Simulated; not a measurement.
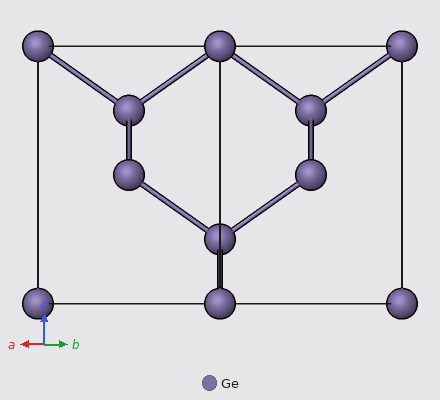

Ge (Fd-3m, No. 227): the input geometry of an electronic-structure calculation (not necessarily at equilibrium).

```cif
data_structure
_symmetry_space_group_name_H-M 'Fd-3m:1'
_symmetry_Int_Tables_number 227
_cell_length_a 5.6600
_cell_length_b 5.6600
_cell_length_c 5.6600
_cell_angle_alpha 90.000
_cell_angle_beta 90.000
_cell_angle_gamma 90.000
_cell_volume 181.32
loop_
_atom_site_label
_atom_site_type_symbol
_atom_site_symmetry_multiplicity
_atom_site_Wyckoff_symbol
_atom_site_fract_x
_atom_site_fract_y
_atom_site_fract_z
_atom_site_occupancy
Ge1 Ge 8 a 0.00000 0.00000 0.00000 1
```

Q: What will a Z-contrast image along [110] show? The image is simulated as a sum over atoms of Z^1.8, blurred by a 0.95 Å probe (no channelling). The probe carries 25 % of its weight in a tail 2.5 times as wide. The display is stretched by a gamma of 0.65; percentages refer to the linear signal. Shot noise and a slight drift were added.

A: The columns repeat on a centred rectangular net of 4.00 × 5.66 Å (plane group c2mm). All columns are alike (Ge). The shortest distance between visible columns is 1.41 Å in projection. Along the beam the structure repeats every 4.00 Å (by the cell; the image doesn't show it).

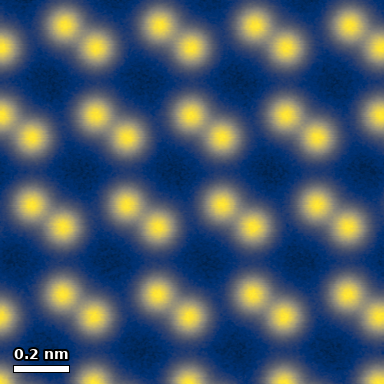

The simulated image.

Cost: a run of the PBE single point behind this (2 atoms in its input) took 0.84 s of wall time on 2 threads (processor not recorded). The program was a development build.
